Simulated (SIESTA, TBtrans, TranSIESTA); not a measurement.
**Green-function transport: ethenedithiolate between two Cu chains**

Aim: the current through ethenedithiolate between two Cu chains as the bias grows, with the potential solved under bias. The current runs along the third cell vector; the first and last atoms are layers of the leads.

Program: SIESTA 5.4.2, TranSIESTA 5.4.2 and TBtrans 5.4.2. Level of theory: PBE, numerical atomic orbitals (SZP), PseudoDojo norm-conserving files converted to PSML; Green functions with half-infinite leads, in the first sound run; inputs show where later runs differ. Results are calculated unless marked as measured.

In doubt: a PseudoDojo file used here is known to give poor structures and forces, which bears on pressures, cells, forces and phonons.

### Step 1. Starting point

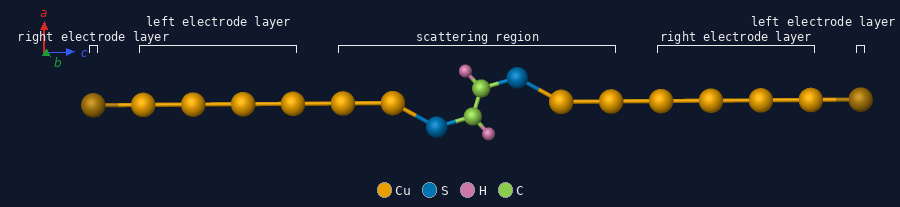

The cell as given, from the side, with the c axis across the page (copper orange, sulfur blue, hydrogen pink, carbon green). Some periodic images of atoms are drawn too.

The cell holds 18 atoms: 12 Cu, 2 S, 2 H and 2 C. Its edges and angles: a = 9.395 Å, b = 9.000 Å, c = 33.055 Å, α = 90.0°, β = 90.0°, γ = 90.0°. Regions: left electrode layer, 4 atoms (4 Cu); scattering region, 10 atoms (4 Cu, 2 S, 2 H and 2 C); right electrode layer, 4 atoms (4 Cu). Vacuum lies along a and b. The structure's axis is c.

Structure file:

```xyz
18
Lattice="9.3947 0.0000 0.0000 0.0000 9.0000 0.0000 0.0000 0.0000 33.0554" Properties=species:S:1:pos:R:3
Cu    4.6973    4.5000    1.1500
Cu    4.6973    4.5000    3.4500
Cu    4.6973    4.5000    5.7500
Cu    4.6973    4.5000    8.0500
Cu    4.6973    4.5000   10.3500
Cu    4.6973    4.5000   12.6500
S     3.5791    4.5000   14.6713
H     6.1447    4.5000   15.9928
C     4.0561    4.5000   16.3351
C     5.3385    4.5000   16.7202
H     3.2500    4.5000   17.0626
S     5.8156    4.5000   18.3841
Cu    4.6973    4.5000   20.4054
Cu    4.6973    4.5000   22.7054
Cu    4.6973    4.5000   25.0054
Cu    4.6973    4.5000   27.3054
Cu    4.6973    4.5000   29.6054
Cu    4.6973    4.5000   31.9054
```

### Step 2. The electrode

The half-infinite leads enter through self-energies, which come from the Hamiltonian of one bulk principal layer. This run also gives the lead's Fermi level, to which the junction is matched.

Input file ELEC.fdf:

```
SystemLabel ELEC
NumberOfAtoms 4
NumberOfSpecies 4
%block ChemicalSpeciesLabel
  1 29 Cu
  2 16 S
  3 1 H
  4 6 C
%endblock ChemicalSpeciesLabel
LatticeConstant 1.0 Ang
%block LatticeVectors
  9.394686 0.000000 0.000000
  0.000000 9.000000 0.000000
  0.000000 0.000000 9.200000
%endblock LatticeVectors
AtomicCoordinatesFormat Ang
%block AtomicCoordinatesAndAtomicSpecies
  4.697343 4.500000 1.150000 1
  4.697343 4.500000 3.450000 1
  4.697343 4.500000 5.750000 1
  4.697343 4.500000 8.050000 1
%endblock AtomicCoordinatesAndAtomicSpecies
XC.Functional GGA
XC.Authors PBE
PAO.BasisSize SZP
PAO.EnergyShift 0.01 Ry
PAO.SplitNorm 0.15
Mesh.Cutoff 300 Ry
ElectronicTemperature 300 K
Spin non-polarized
MaxSCFIterations 200
SCF.MustConverge true
SCF.DM.Tolerance 0.0001
SCF.H.Tolerance 0.001 eV
SCF.Mixer.Method Pulay
SCF.Mixer.Weight 0.1
SCF.Mixer.History 10
WriteMullikenPop 1
%block kgrid.MonkhorstPack
  1 0 0 0.0
  0 1 0 0.0
  0 0 34 0.0
%endblock kgrid.MonkhorstPack
Diag.ParallelOverK true
TS.HS.Save true
TS.DE.Save true
```

Started as:

```bash
$ OMP_NUM_THREADS=1 mpirun -n 2 siesta ELEC.fdf > main.lead.out
```

Log:

```text
[set-up: chosen lines alone; mixer, timer, moment and ruler lines and repeats of a warning are left out throughout]
                           *  WELCOME TO SIESTA  *
reinit: Reading from file ELEC.fdf
reinit: System Label: ELEC
Semicore shell(s) with  8 electrons included in the valence for Cu
%block PAO.Basis                 # Define Basis set
# WARNING: This information might be incomplete!
Cu                    5                    # Species label, number of l-shells
 n=3   0   1                         # n, l, Nzeta
   2.152
   1.000
 n=4   0   1                         # n, l, Nzeta
   6.292
   1.000
 n=3   1   1                         # n, l, Nzeta
   2.384
   1.000
 n=4   1   1                         # n, l, Nzeta
   6.292
   1.000
 n=3   2   1                         # n, l, Nzeta
   4.057
   1.000
S                     2                    # Species label, number of l-shells
 n=3   0   1                         # n, l, Nzeta
   4.449
   1.000
 n=3   1   1 P   1                   # n, l, Nzeta, Polarization, NzetaPol
   5.501
   1.000
H                     1                    # Species label, number of l-shells
 n=1   0   1 P   1                   # n, l, Nzeta, Polarization, NzetaPol
   5.233
   1.000
C                     2                    # Species label, number of l-shells
 n=2   0   1                         # n, l, Nzeta
   4.484
   1.000
 n=2   1   1 P   1                   # n, l, Nzeta, Polarization, NzetaPol
   5.436
   1.000
%endblock PAO.Basis
siesta: System type = chain
initatomlists: Number of atoms, orbitals, and projectors:      4    52    72
redata: Spin configuration                          = none
redata: Mesh Cutoff                                 =   300.0000 Ry
redata: Max. number of SCF Iter                     =      200
Total number of electrons:    76.000000
siesta: k-grid: Number of k-points = 18
Attempting to read DM from file... Failed...
InitMesh: MESH = 100 x 96 x 96 = 921600
InitMesh: Mesh cutoff (required, used) =   300.000   300.932 Ry
[...]
iscf     Eharris(eV)        E_KS(eV)     FreeEng(eV)     dDmax    Ef(eV) dHmax(eV)
   scf:    1   -20080.650100   -20444.344902   -20444.424247  1.035280  2.244687 53.499941
   scf:    2   -20678.881564   -20613.104234   -20613.141210  0.675591 -1.404718  9.788059
   scf:    3   -20620.030058   -20617.148569   -20617.188923  0.108508 -2.256395  4.590024
   scf:    4   -20616.520205   -20617.848423   -20617.858362  0.160676 -3.542025  2.638227
   scf:    5   -20618.147159   -20618.006007   -20618.023560  0.014505 -3.381808  1.996407
   scf:    6   -20618.241280   -20618.214267   -20618.246383  0.050558 -2.947716  0.093688
   scf:    7   -20618.212101   -20618.213253   -20618.245603  0.001434 -2.936651  0.151374
   scf:    8   -20618.215344   -20618.215137   -20618.246727  0.005481 -2.975247  0.050186
mix: Pulay -- inversion failed, > SVD [rank/size] 4 / 7
   scf:    9   -20618.214815   -20618.215033   -20618.246868  0.001282 -2.965254  0.002109
   scf:   10   -20618.215058   -20618.215046   -20618.246868  0.000042 -2.965614  0.000390
SCF Convergence by DM+H criterion
max |DM_out - DM_in|         :     0.0000423783
max |H_out - H_in|      (eV) :     0.0003902672
SCF cycle converged after 10 iterations
[...]
siesta: E_KS(eV) =           -20618.2150
[...]
Max    0.000000    constrained
[...]
siesta: Final energy (eV):
siesta:  Band Struct. =   -2769.615478
siesta:       Kinetic =    9549.184336
siesta:       Hartree =   17658.168324
siesta:         Edftu =       0.000000
siesta:       Eso     =       0.000000
siesta:    Ext. field =       0.000000
siesta:         Exch. =   -2421.655030
siesta:         Corr. =    -123.600662
siesta:     Bulk bias =       0.000000
siesta:   Exch.-corr. =   -2545.255692
siesta:  Ion-electron =  -45002.802150
siesta:       Ion-ion =    -277.509863
siesta:       Ekinion =       0.000000
siesta: D3 dispersion =       0.000000
siesta:         Total =  -20618.215046
siesta:         Fermi =      -2.965614
[...]
WARNING: BASIS_ENTHALPY and BASIS_HARRIS_ENTHALPY files are deprecated. They will be removed in future releases.
[...]
Mulliken Atomic Populations:
Atom #   charge [q] valence [e]  Species
     1     0.000000   19.000000  Cu
     2     0.000000   19.000000  Cu
     3    -0.000000   19.000000  Cu
     4     0.000000   19.000000  Cu
--------------------
 Total    -0.000000
[...]
Job completed
Job completed
```

Run time: 5.4 s. Hardware: 2 MPI ranks of Arm Neoverse V2, shared host; peak memory 0.44 GiB.

This step gave:

```
free energy                                    : -20618.2469 eV
Fermi energy                                   : -2.966 eV
orbitals                                       : 52
largest coupling past the next principal layer : 0 eV
```

SIESTA lists orbital radii in bohr. The longest on the lead's atoms, 6.29 bohr, is 3.33 Å, so two such orbitals overlap up to 6.66 Å; the nearest atoms of layers two apart are 11.50 Å apart. The projectors of the pseudopotentials let the Hamiltonian reach a little farther than the overlap.

A principal layer may touch only the next one. The stored Hamiltonian has no element past the next layer.

[end of part 1 of 5]

[Logs are printed without paths, hosts, clocks, repeated set-up lines and the standing remarks that a program may print on its own settings, such as how far it seeks lower states.]

[Hosts, paths, dates, database ids (printed as entryN), source tags and the programs' standing remarks are cut or masked in the printed files.]

[The hand estimate by Mott's formula is printed only where it lies within 25 % of the full integral.]
